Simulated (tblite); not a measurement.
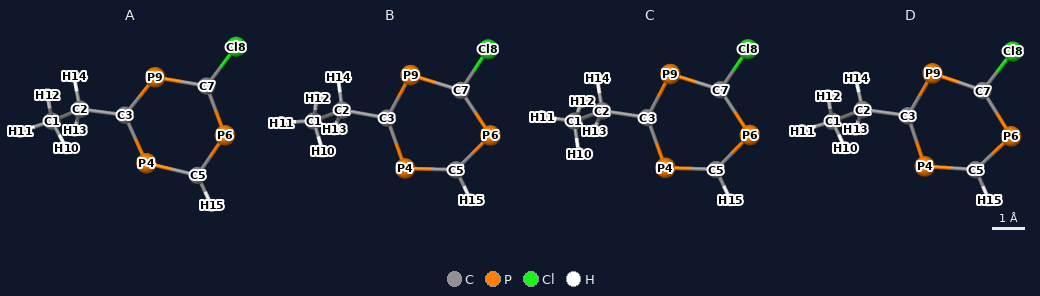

4 geometries from one relaxation of C5H6ClP3, in shuffled order. The picture is a ball-and-stick view, seen at a tilt.

All numbers below come from GFN2-xTB geometry optimisation, gas phase in tblite. 

Q: Order the frames from highest to lowest energy.

A: A, D, B, C. They are steps 0, 6, 25, 47, at +2.118 eV, +0.082 eV, +0.021 eV relative to the last. After 47 geometry steps the energy has fallen by 2.118 eV. H12 moves most after the best rigid fit: 0.54 Å. Largest moves by element: H 0.54 Å, Cl 0.28 Å, C 0.25 Å, P 0.20 Å. Some distances before and after: P6–P9 2.916 → 3.232 Å, C1–H11 1.139 → 1.087 Å, C1–H10 1.122 → 1.089 Å, C3–P4 1.719 → 1.742 Å. Among the angles between lasting bonds that change: C5–P6–C7 126.6° → 103.3°, P4–C5–P6 114.6° → 135.9°, C3–P9–C7 122.4° → 105.2°. Among other motions, torsion angles change about C1–C2 by about 25°.
